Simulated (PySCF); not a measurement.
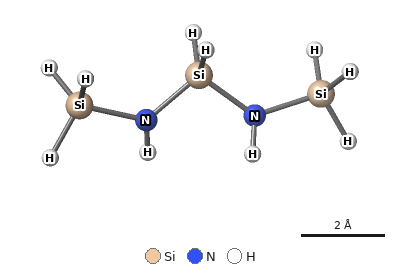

This is the input geometry for a relaxation of Si3N2H10. The picture is a ball-and-stick view, seen at a tilt.

The start comes from GFN2-xTB. Its atoms were then displaced at random by about 0.01 Å.

These are results of PBE0-D3(BJ)/def2-SVP geometry optimisation, gas phase in PySCF 2.14.0, density-fitted response routines, not measurements.

```xyz
15

Si    2.9977    0.5472    0.1305
N     1.4213   -0.0734   -0.2874
Si   -0.1092    0.3253    0.4380
N    -1.2397   -0.5017   -0.5046
Si   -2.9703   -0.6158   -0.1925
H     3.8862    0.0901   -0.9114
H     3.4393    0.1249    1.4505
H     2.8696    2.0331    0.1124
H     1.4446   -0.9611   -0.7226
H    -0.2138    1.7839    0.4073
H    -0.2364   -0.1661    1.8287
H    -1.0061   -0.6451   -1.4569
H    -3.5148   -1.5748   -1.1514
H    -3.6637    0.6838   -0.3479
H    -3.1201   -1.0676    1.2003
```

What does the optimiser find from here?

Answer. The energy falls by 0.353 eV in 18 geometry steps. The largest move after the best rigid fit is that of H12, 0.95 Å. By element the largest moves are H 0.95 Å, N 0.55 Å, Si 0.19 Å. Some distances before and after: Si1–H6 1.444 → 1.497 Å, Si3–N4 1.688 → 1.738 Å, Si1–H7 1.455 → 1.497 Å, Si5–H13 1.461 → 1.497 Å. Among the angles between lasting bonds that change: N2–Si3–N4 104.1° → 111.8°, N2–Si1–H6 105.7° → 111.1°, H6–Si1–H7 112.1° → 107.0°. Among other motions, groups turn about N2–Si3 by about 40°, Si3–N4 by about 40°, N4–Si5 by about 35°. The run took 3.7 min on 1 thread of Arm Neoverse N1, on a shared host.

Step by step:

```csv
step,"E − E(0), eV"
0,0.0000
1,-0.2300
2,-0.2515
3,-0.2846
4,-0.3100
5,-0.3291
6,-0.3381
7,-0.3414
8,-0.3438
9,-0.3454
10,-0.3467
11,-0.3479
12,-0.3490
13,-0.3498
14,-0.3507
15,-0.3515
16,-0.3522
17,-0.3528
18,-0.3532
```

The structure at the end:

```xyz
15

Si    2.9689    0.4430   -0.0200
N     1.4120   -0.2998    0.2140
Si   -0.1178    0.4281    0.6016
N    -1.3370    0.0273   -0.5698
Si   -2.9033   -0.6972   -0.3407
H     3.5794    0.0168   -1.3190
H     3.9482    0.0957    1.0582
H     2.7650    1.9207   -0.0295
H     1.3977   -1.3151    0.1428
H     0.1681    1.8922    0.6653
H    -0.6740   -0.0504    1.9021
H    -1.1153    0.2921   -1.5274
H    -3.0865   -1.8799   -1.2404
H    -4.0299    0.2472   -0.6262
H    -2.9909   -1.1380    1.0817
```

After the run, drawn alike:

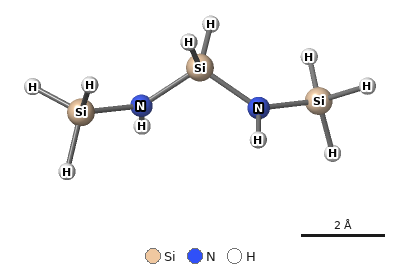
